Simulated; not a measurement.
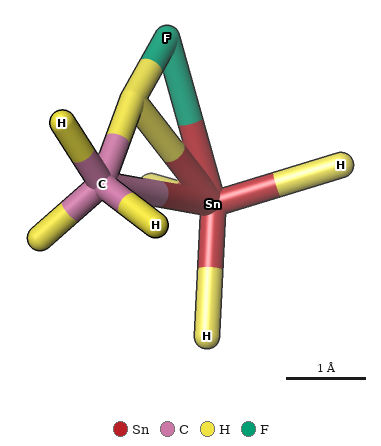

Fig. 1: The structure as given in the input (stick view, seen at a tilt). Sticks mark near contacts. Bond lengths as drawn: C–H 1.09 to 1.36 Å, C–Sn 2.48 Å, F–H 1.18 Å, F–Sn 2.24 Å and H–Sn 1.70 to 2.11 Å.

**Run report: CH7FSn, molecular dynamics (part 1 of 3)**

The run: molecular dynamics of CH7FSn. Method and program: RHF/def2-SVP.

It belongs to a series of runs on one base structure; here: dynamics from the highest image of the converged band.

### Input
```yaml
crystal:
  periodic: [false, false, false]
  atoms:
    - { symbol: Sn, position_ang: [0.19858, 0.207203, -0.061752] }
    - { symbol: C, position_ang: [0.016562, 0.052365, 2.408155] }
    - { symbol: H, position_ang: [-1.06503, -0.084001, 2.422785] }
    - { symbol: H, position_ang: [0.507944, -0.917643, 2.487752] }
    - { symbol: H, position_ang: [0.276405, 0.613338, 3.313066] }
    - { symbol: H, position_ang: [1.747188, -0.044667, -0.704259] }
    - { symbol: H, position_ang: [-0.834086, 1.326118, -0.807434] }
    - { symbol: H, position_ang: [-0.608686, -1.312655, -0.020021] }
    - { symbol: F, position_ang: [1.067303, 1.927019, 1.088417] }
    - { symbol: H, position_ang: [0.60482, 1.112124, 1.79839] }
basis:
  gaussian: { orbitals: def2-SVP }
hamiltonian:
  xc: hf
md:
  timestep: 0.5
  n_steps: 200
  ensemble: nve
  temperature: 100.0
  initial_velocities: maxwell_boltzmann
  seed: 5914
```

Run on 1 thread of Arm Neoverse V2, 24 GiB of memory available, shared host.

Run as:
```bash
dft run input.yaml --threads 1 --pin off --max-ram 2048MiB --backend cpu --events-out ev --progress --plain --runs-dir out
```

### What the program printed
```
Engine: dft, aarch64-unknown-linux-gnu
Functional definition: HF
  exchange = exact_x
  correlation = 0
1058 factors; integrals over basis functions are off by at most 3.6e-4 eV
mean field evaluation 1: about -9644.3997 eV, gradient 3.1e1 eV
mean field evaluation 2: about -9644.4830 eV, gradient 3.1e1 eV
mean field evaluation 4: about -9646.6901 eV, gradient 2.7e0 eV
mean field evaluation 8: about -9646.7185 eV, gradient 1.3e-4 eV
mean field -9646.71854602 eV, -354.5103677855 hartree, gradient 3.6e-5 eV, S^2 0.000000; 0 other end points of the search recorded, 0 dependent functions left out
the calculation of the forces begins
reference -9646.71854602 eV, -354.5103677855 hartree; 22, 22 occupied and 67, 67 virtual orbitals, 1058 factors
md step     0: t =     0.00 fs  T =   100.0 K  F+E_penalty+E_count = -9646.71854602 eV  E_kin = 0.103408 eV  conserved = -9646.61513802 eV  (34 SCF iters)
these checks for a lower state are left out or cut short: starts, cluster_reference, orbital_swaps, neighbouring_geometries, increment
1058 factors; integrals over basis functions are off by at most 3.6e-4 eV
mean field evaluation 16: about -9646.7162 eV, gradient 6.9e-3 eV
mean field -9646.71620125 eV, -354.5102816169 hartree, gradient 8.9e-5 eV, S^2 0.000000; 0 other end points of the search recorded, 0 dependent functions left out
the calculation of the forces begins
reference -9646.71620125 eV, -354.5102816169 hartree; 22, 22 occupied and 67, 67 virtual orbitals, 1058 factors
md step     1: t =     0.50 fs  T =    97.8 K  F+E_penalty+E_count = -9646.71620125 eV  E_kin = 0.101103 eV  conserved = -9646.61509862 eV  (34 SCF iters)
[... from here on the SCF iterations and repeated set-up lines of each step are left out, up to the last step ...]
md step     2: t =     1.00 fs  T =    91.7 K  F+E_penalty+E_count = -9646.70976952 eV  E_kin = 0.094782 eV  conserved = -9646.61498730 eV  (34 SCF iters)
md step     3: t =     1.50 fs  T =    83.3 K  F+E_penalty+E_count = -9646.70099504 eV  E_kin = 0.086158 eV  conserved = -9646.61483683 eV  (36 SCF iters)
md step     4: t =     2.00 fs  T =    75.0 K  F+E_penalty+E_count = -9646.69222922 eV  E_kin = 0.077535 eV  conserved = -9646.61469384 eV  (36 SCF iters)
md step     5: t =     2.50 fs  T =    68.8 K  F+E_penalty+E_count = -9646.68570987 eV  E_kin = 0.071110 eV  conserved = -9646.61459938 eV  (36 SCF iters)
md step     6: t =     3.00 fs  T =    66.1 K  F+E_penalty+E_count = -9646.68293026 eV  E_kin = 0.068360 eV  conserved = -9646.61456987 eV  (36 SCF iters)
md step     7: t =     3.50 fs  T =    67.5 K  F+E_penalty+E_count = -9646.68438619 eV  E_kin = 0.069796 eV  conserved = -9646.61459011 eV  (35 SCF iters)
md step     8: t =     4.00 fs  T =    72.7 K  F+E_penalty+E_count = -9646.68980540 eV  E_kin = 0.075182 eV  conserved = -9646.61462306 eV  (36 SCF iters)
md step     9: t =     4.50 fs  T =    81.3 K  F+E_penalty+E_count = -9646.69871428 eV  E_kin = 0.084084 eV  conserved = -9646.61463024 eV  (36 SCF iters)
md step    10: t =     5.00 fs  T =    93.3 K  F+E_penalty+E_count = -9646.71103793 eV  E_kin = 0.096447 eV  conserved = -9646.61459059 eV  (36 SCF iters)
md step    11: t =     5.50 fs  T =   109.2 K  F+E_penalty+E_count = -9646.72744348 eV  E_kin = 0.112933 eV  conserved = -9646.61451071 eV  (37 SCF iters)
md step    12: t =     6.00 fs  T =   130.4 K  F+E_penalty+E_count = -9646.74926698 eV  E_kin = 0.134842 eV  conserved = -9646.61442535 eV  (37 SCF iters)
md step    13: t =     6.50 fs  T =   158.2 K  F+E_penalty+E_count = -9646.77801162 eV  E_kin = 0.163619 eV  conserved = -9646.61439250 eV  (37 SCF iters)
md step    14: t =     7.00 fs  T =   193.4 K  F+E_penalty+E_count = -9646.81449638 eV  E_kin = 0.200011 eV  conserved = -9646.61448550 eV  (37 SCF iters)
md step    15: t =     7.50 fs  T =   235.0 K  F+E_penalty+E_count = -9646.85779328 eV  E_kin = 0.243015 eV  conserved = -9646.61477801 eV  (35 SCF iters)
md step    16: t =     8.00 fs  T =   279.4 K  F+E_penalty+E_count = -9646.90420237 eV  E_kin = 0.288890 eV  conserved = -9646.61531197 eV  (35 SCF iters)
md step    17: t =     8.50 fs  T =   319.8 K  F+E_penalty+E_count = -9646.94676582 eV  E_kin = 0.330727 eV  conserved = -9646.61603883 eV  (35 SCF iters)
md step    18: t =     9.00 fs  T =   347.6 K  F+E_penalty+E_count = -9646.97618697 eV  E_kin = 0.359440 eV  conserved = -9646.61674701 eV  (35 SCF iters)
md step    19: t =     9.50 fs  T =   355.0 K  F+E_penalty+E_count = -9646.98413763 eV  E_kin = 0.367092 eV  conserved = -9646.61704522 eV  (58 SCF iters)
md step    20: t =    10.00 fs  T =   340.8 K  F+E_penalty+E_count = -9646.96897340 eV  E_kin = 0.352441 eV  conserved = -9646.61653266 eV  (36 SCF iters)
md step    21: t =    10.50 fs  T =   315.2 K  F+E_penalty+E_count = -9646.94110765 eV  E_kin = 0.325902 eV  conserved = -9646.61520533 eV  (37 SCF iters)
md step    22: t =    11.00 fs  T =   298.3 K  F+E_penalty+E_count = -9646.92221613 eV  E_kin = 0.308440 eV  conserved = -9646.61377571 eV  (36 SCF iters)
md step    23: t =    11.50 fs  T =   310.5 K  F+E_penalty+E_count = -9646.93432889 eV  E_kin = 0.321037 eV  conserved = -9646.61329161 eV  (37 SCF iters)
md step    24: t =    12.00 fs  T =   358.4 K  F+E_penalty+E_count = -9646.98478594 eV  E_kin = 0.370646 eV  conserved = -9646.61414023 eV  (37 SCF iters)
md step    25: t =    12.50 fs  T =   430.5 K  F+E_penalty+E_count = -9647.06082198 eV  E_kin = 0.445179 eV  conserved = -9646.61564329 eV  (37 SCF iters)
md step    26: t =    13.00 fs  T =   505.2 K  F+E_penalty+E_count = -9647.13922114 eV  E_kin = 0.522413 eV  conserved = -9646.61680768 eV  (36 SCF iters)
md step    27: t =    13.50 fs  T =   564.5 K  F+E_penalty+E_count = -9647.20090334 eV  E_kin = 0.583729 eV  conserved = -9646.61717392 eV  (36 SCF iters)
md step    28: t =    14.00 fs  T =   601.0 K  F+E_penalty+E_count = -9647.23841174 eV  E_kin = 0.621533 eV  conserved = -9646.61687908 eV  (36 SCF iters)
md step    29: t =    14.50 fs  T =   617.4 K  F+E_penalty+E_count = -9647.25465927 eV  E_kin = 0.638398 eV  conserved = -9646.61626143 eV  (36 SCF iters)
md step    30: t =    15.00 fs  T =   621.4 K  F+E_penalty+E_count = -9647.25818637 eV  E_kin = 0.642611 eV  conserved = -9646.61557561 eV  (36 SCF iters)
md step    31: t =    15.50 fs  T =   623.0 K  F+E_penalty+E_count = -9647.25921129 eV  E_kin = 0.644265 eV  conserved = -9646.61494671 eV  (36 SCF iters)
md step    32: t =    16.00 fs  T =   631.5 K  F+E_penalty+E_count = -9647.26745811 eV  E_kin = 0.653027 eV  conserved = -9646.61443102 eV  (37 SCF iters)
md step    33: t =    16.50 fs  T =   654.7 K  F+E_penalty+E_count = -9647.29103879 eV  E_kin = 0.676964 eV  conserved = -9646.61407492 eV  (36 SCF iters)
md step    34: t =    17.00 fs  T =   697.8 K  F+E_penalty+E_count = -9647.33556807 eV  E_kin = 0.721629 eV  conserved = -9646.61393946 eV  (37 SCF iters)
md step    35: t =    17.50 fs  T =   763.0 K  F+E_penalty+E_count = -9647.40314437 eV  E_kin = 0.789047 eV  conserved = -9646.61409732 eV  (36 SCF iters)
md step    36: t =    18.00 fs  T =   847.8 K  F+E_penalty+E_count = -9647.49125323 eV  E_kin = 0.876647 eV  conserved = -9646.61460669 eV  (36 SCF iters)
md step    37: t =    18.50 fs  T =   944.4 K  F+E_penalty+E_count = -9647.59200471 eV  E_kin = 0.976545 eV  conserved = -9646.61545952 eV  (36 SCF iters)
md step    38: t =    19.00 fs  T =  1040.5 K  F+E_penalty+E_count = -9647.69249270 eV  E_kin = 1.075987 eV  conserved = -9646.61650577 eV  (35 SCF iters)
md step    39: t =    19.50 fs  T =  1121.7 K  F+E_penalty+E_count = -9647.77735069 eV  E_kin = 1.159955 eV  conserved = -9646.61739526 eV  (35 SCF iters)
md step    40: t =    20.00 fs  T =  1176.5 K  F+E_penalty+E_count = -9647.83421529 eV  E_kin = 1.216581 eV  conserved = -9646.61763438 eV  (35 SCF iters)
md step    41: t =    20.50 fs  T =  1203.1 K  F+E_penalty+E_count = -9647.86096778 eV  E_kin = 1.244089 eV  conserved = -9646.61687829 eV  (36 SCF iters)
md step    42: t =    21.00 fs  T =  1213.6 K  F+E_penalty+E_count = -9647.87028443 eV  E_kin = 1.254910 eV  conserved = -9646.61537441 eV  (37 SCF iters)
md step    43: t =    21.50 fs  T =  1229.4 K  F+E_penalty+E_count = -9647.88534961 eV  E_kin = 1.271291 eV  conserved = -9646.61405814 eV  (37 SCF iters)
md step    44: t =    22.00 fs  T =  1268.9 K  F+E_penalty+E_count = -9647.92602933 eV  E_kin = 1.312180 eV  conserved = -9646.61384958 eV  (37 SCF iters)
md step    45: t =    22.50 fs  T =  1335.4 K  F+E_penalty+E_count = -9647.99567672 eV  E_kin = 1.380919 eV  conserved = -9646.61475803 eV  (35 SCF iters)
md step    46: t =    23.00 fs  T =  1416.6 K  F+E_penalty+E_count = -9648.08079980 eV  E_kin = 1.464833 eV  conserved = -9646.61596697 eV  (35 SCF iters)
md step    47: t =    23.50 fs  T =  1494.9 K  F+E_penalty+E_count = -9648.16258636 eV  E_kin = 1.545858 eV  conserved = -9646.61672794 eV  (36 SCF iters)
md step    48: t =    24.00 fs  T =  1558.2 K  F+E_penalty+E_count = -9648.22812690 eV  E_kin = 1.611254 eV  conserved = -9646.61687242 eV  (36 SCF iters)
md step    49: t =    24.50 fs  T =  1602.5 K  F+E_penalty+E_count = -9648.27368739 eV  E_kin = 1.657077 eV  conserved = -9646.61661014 eV  (36 SCF iters)
md step    50: t =    25.00 fs  T =  1630.4 K  F+E_penalty+E_count = -9648.30218414 eV  E_kin = 1.686012 eV  conserved = -9646.61617196 eV  (36 SCF iters)
md step    51: t =    25.50 fs  T =  1648.0 K  F+E_penalty+E_count = -9648.31981650 eV  E_kin = 1.704135 eV  conserved = -9646.61568129 eV  (36 SCF iters)
md step    52: t =    26.00 fs  T =  1662.2 K  F+E_penalty+E_count = -9648.33400479 eV  E_kin = 1.718805 eV  conserved = -9646.61520002 eV  (58 SCF iters)
md step    53: t =    26.50 fs  T =  1680.2 K  F+E_penalty+E_count = -9648.35221669 eV  E_kin = 1.737424 eV  conserved = -9646.61479295 eV  (36 SCF iters)
md step    54: t =    27.00 fs  T =  1708.1 K  F+E_penalty+E_count = -9648.38081654 eV  E_kin = 1.766270 eV  conserved = -9646.61454608 eV  (36 SCF iters)
md step    55: t =    27.50 fs  T =  1749.5 K  F+E_penalty+E_count = -9648.42366473 eV  E_kin = 1.809116 eV  conserved = -9646.61454838 eV  (36 SCF iters)
md step    56: t =    28.00 fs  T =  1804.4 K  F+E_penalty+E_count = -9648.48073207 eV  E_kin = 1.865870 eV  conserved = -9646.61486164 eV  (35 SCF iters)
md step    57: t =    28.50 fs  T =  1868.1 K  F+E_penalty+E_count = -9648.54720841 eV  E_kin = 1.931724 eV  conserved = -9646.61548415 eV  (35 SCF iters)
md step    58: t =    29.00 fs  T =  1931.5 K  F+E_penalty+E_count = -9648.61367716 eV  E_kin = 1.997369 eV  conserved = -9646.61630812 eV  (36 SCF iters)
md step    59: t =    29.50 fs  T =  1983.3 K  F+E_penalty+E_count = -9648.66799128 eV  E_kin = 2.050909 eV  conserved = -9646.61708232 eV  (36 SCF iters)
md step    60: t =    30.00 fs  T =  2013.2 K  F+E_penalty+E_count = -9648.69929049 eV  E_kin = 2.081851 eV  conserved = -9646.61743935 eV  (35 SCF iters)
md step    61: t =    30.50 fs  T =  2017.7 K  F+E_penalty+E_count = -9648.70352921 eV  E_kin = 2.086458 eV  conserved = -9646.61707167 eV  (35 SCF iters)
md step    62: t =    31.00 fs  T =  2003.4 K  F+E_penalty+E_count = -9648.68770200 eV  E_kin = 2.071657 eV  conserved = -9646.61604453 eV  (35 SCF iters)
md step    63: t =    31.50 fs  T =  1985.7 K  F+E_penalty+E_count = -9648.66829744 eV  E_kin = 2.053342 eV  conserved = -9646.61495531 eV  (36 SCF iters)
md step    64: t =    32.00 fs  T =  1980.1 K  F+E_penalty+E_count = -9648.66218218 eV  E_kin = 2.047629 eV  conserved = -9646.61455296 eV  (36 SCF iters)
md step    65: t =    32.50 fs  T =  1992.7 K  F+E_penalty+E_count = -9648.67569305 eV  E_kin = 2.060653 eV  conserved = -9646.61504027 eV  (35 SCF iters)
md step    66: t =    33.00 fs  T =  2017.0 K  F+E_penalty+E_count = -9648.70164191 eV  E_kin = 2.085729 eV  conserved = -9646.61591260 eV  (36 SCF iters)
md step    67: t =    33.50 fs  T =  2040.4 K  F+E_penalty+E_count = -9648.72644391 eV  E_kin = 2.109899 eV  conserved = -9646.61654449 eV  (36 SCF iters)
md step    68: t =    34.00 fs  T =  2052.7 K  F+E_penalty+E_count = -9648.73938870 eV  E_kin = 2.122674 eV  conserved = -9646.61671446 eV  (35 SCF iters)
md step    69: t =    34.50 fs  T =  2050.1 K  F+E_penalty+E_count = -9648.73649900 eV  E_kin = 2.119946 eV  conserved = -9646.61655295 eV  (35 SCF iters)
md step    70: t =    35.00 fs  T =  2033.6 K  F+E_penalty+E_count = -9648.71916134 eV  E_kin = 2.102923 eV  conserved = -9646.61623792 eV  (35 SCF iters)
md step    71: t =    35.50 fs  T =  2007.4 K  F+E_penalty+E_count = -9648.69162645 eV  E_kin = 2.075776 eV  conserved = -9646.61585045 eV  (35 SCF iters)
md step    72: t =    36.00 fs  T =  1976.8 K  F+E_penalty+E_count = -9648.65963665 eV  E_kin = 2.044218 eV  conserved = -9646.61541822 eV  (35 SCF iters)
md step    73: t =    36.50 fs  T =  1948.4 K  F+E_penalty+E_count = -9648.62979711 eV  E_kin = 2.014809 eV  conserved = -9646.61498776 eV  (35 SCF iters)
md step    74: t =    37.00 fs  T =  1928.4 K  F+E_penalty+E_count = -9648.60873240 eV  E_kin = 1.994094 eV  conserved = -9646.61463837 eV  (35 SCF iters)
md step    75: t =    37.50 fs  T =  1921.8 K  F+E_penalty+E_count = -9648.60180189 eV  E_kin = 1.987346 eV  conserved = -9646.61445623 eV  (36 SCF iters)
md step    76: t =    38.00 fs  T =  1931.4 K  F+E_penalty+E_count = -9648.61173812 eV  E_kin = 1.997232 eV  conserved = -9646.61450638 eV  (35 SCF iters)
md step    77: t =    38.50 fs  T =  1956.2 K  F+E_penalty+E_count = -9648.63763693 eV  E_kin = 2.022822 eV  conserved = -9646.61481476 eV  (35 SCF iters)
md step    78: t =    39.00 fs  T =  1991.4 K  F+E_penalty+E_count = -9648.67461661 eV  E_kin = 2.059271 eV  conserved = -9646.61534597 eV  (35 SCF iters)
md step    79: t =    39.50 fs  T =  2029.4 K  F+E_penalty+E_count = -9648.71449132 eV  E_kin = 2.098517 eV  conserved = -9646.61597388 eV  (34 SCF iters)
md step    80: t =    40.00 fs  T =  2061.1 K  F+E_penalty+E_count = -9648.74785043 eV  E_kin = 2.131380 eV  conserved = -9646.61647051 eV  (36 SCF iters)
md step    81: t =    40.50 fs  T =  2080.1 K  F+E_penalty+E_count = -9648.76758503 eV  E_kin = 2.151011 eV  conserved = -9646.61657425 eV  (35 SCF iters)
md step    82: t =    41.00 fs  T =  2085.5 K  F+E_penalty+E_count = -9648.77274550 eV  E_kin = 2.156588 eV  conserved = -9646.61615737 eV  (35 SCF iters)
md step    83: t =    41.50 fs  T =  2083.7 K  F+E_penalty+E_count = -9648.77016744 eV  E_kin = 2.154752 eV  conserved = -9646.61541503 eV  (35 SCF iters)
md step    84: t =    42.00 fs  T =  2085.5 K  F+E_penalty+E_count = -9648.77135558 eV  E_kin = 2.156539 eV  conserved = -9646.61481691 eV  (36 SCF iters)
md step    85: t =    42.50 fs  T =  2099.3 K  F+E_penalty+E_count = -9648.78558723 eV  E_kin = 2.170859 eV  conserved = -9646.61472860 eV  (59 SCF iters)
md step    86: t =    43.00 fs  T =  2127.0 K  F+E_penalty+E_count = -9648.81459558 eV  E_kin = 2.199516 eV  conserved = -9646.61507988 eV  (36 SCF iters)
md step    87: t =    43.50 fs  T =  2164.1 K  F+E_penalty+E_count = -9648.85337856 eV  E_kin = 2.237868 eV  conserved = -9646.61551081 eV  (36 SCF iters)
md step    88: t =    44.00 fs  T =  2204.4 K  F+E_penalty+E_count = -9648.89525393 eV  E_kin = 2.279487 eV  conserved = -9646.61576688 eV  (36 SCF iters)
md step    89: t =    44.50 fs  T =  2243.3 K  F+E_penalty+E_count = -9648.93565591 eV  E_kin = 2.319793 eV  conserved = -9646.61586305 eV  (36 SCF iters)
md step    90: t =    45.00 fs  T =  2278.8 K  F+E_penalty+E_count = -9648.97233387 eV  E_kin = 2.356435 eV  conserved = -9646.61589894 eV  (36 SCF iters)
md step    91: t =    45.50 fs  T =  2309.5 K  F+E_penalty+E_count = -9649.00412435 eV  E_kin = 2.388223 eV  conserved = -9646.61590107 eV  (36 SCF iters)
md step    92: t =    46.00 fs  T =  2335.2 K  F+E_penalty+E_count = -9649.03057982 eV  E_kin = 2.414750 eV  conserved = -9646.61582962 eV  (35 SCF iters)
md step    93: t =    46.50 fs  T =  2356.5 K  F+E_penalty+E_count = -9649.05248134 eV  E_kin = 2.436817 eV  conserved = -9646.61566438 eV  (37 SCF iters)
md step    94: t =    47.00 fs  T =  2375.7 K  F+E_penalty+E_count = -9649.07209604 eV  E_kin = 2.456654 eV  conserved = -9646.61544201 eV  (37 SCF iters)
md step    95: t =    47.50 fs  T =  2395.7 K  F+E_penalty+E_count = -9649.09261672 eV  E_kin = 2.477381 eV  conserved = -9646.61523561 eV  (37 SCF iters)
md step    96: t =    48.00 fs  T =  2419.5 K  F+E_penalty+E_count = -9649.11703844 eV  E_kin = 2.501915 eV  conserved = -9646.61512339 eV  (37 SCF iters)
md step    97: t =    48.50 fs  T =  2448.3 K  F+E_penalty+E_count = -9649.14694401 eV  E_kin = 2.531776 eV  conserved = -9646.61516775 eV  (36 SCF iters)
md step    98: t =    49.00 fs  T =  2481.6 K  F+E_penalty+E_count = -9649.18155323 eV  E_kin = 2.566157 eV  conserved = -9646.61539614 eV  (36 SCF iters)
md step    99: t =    49.50 fs  T =  2515.8 K  F+E_penalty+E_count = -9649.21736206 eV  E_kin = 2.601588 eV  conserved = -9646.61577374 eV  (36 SCF iters)
md step   100: t =    50.00 fs  T =  2545.8 K  F+E_penalty+E_count = -9649.24877715 eV  E_kin = 2.632597 eV  conserved = -9646.61618017 eV  (36 SCF iters)
md step   101: t =    50.50 fs  T =  2566.2 K  F+E_penalty+E_count = -9649.27003216 eV  E_kin = 2.653606 eV  conserved = -9646.61642609 eV  (35 SCF iters)
md step   102: t =    51.00 fs  T =  2574.0 K  F+E_penalty+E_count = -9649.27803568 eV  E_kin = 2.661690 eV  conserved = -9646.61634580 eV  (38 SCF iters)
md step   103: t =    51.50 fs  T =  2571.1 K  F+E_penalty+E_count = -9649.27469644 eV  E_kin = 2.658752 eV  conserved = -9646.61594490 eV  (38 SCF iters)
md step   104: t =    52.00 fs  T =  2563.8 K  F+E_penalty+E_count = -9649.26661658 eV  E_kin = 2.651149 eV  conserved = -9646.61546731 eV  (37 SCF iters)
md step   105: t =    52.50 fs  T =  2558.9 K  F+E_penalty+E_count = -9649.26136869 eV  E_kin = 2.646135 eV  conserved = -9646.61523385 eV  (38 SCF iters)
md step   106: t =    53.00 fs  T =  2560.2 K  F+E_penalty+E_count = -9649.26279137 eV  E_kin = 2.647439 eV  conserved = -9646.61535228 eV  (37 SCF iters)
md step   107: t =    53.50 fs  T =  2566.3 K  F+E_penalty+E_count = -9649.26936155 eV  E_kin = 2.653723 eV  conserved = -9646.61563898 eV  (36 SCF iters)
md step   108: t =    54.00 fs  T =  2573.2 K  F+E_penalty+E_count = -9649.27672151 eV  E_kin = 2.660865 eV  conserved = -9646.61585619 eV  (36 SCF iters)
```

Run time: the run behind this (10 atoms in its input) took 6.6 min (wall time) on one thread of Arm Neoverse V2. The machine was shared, and the program was a development build.
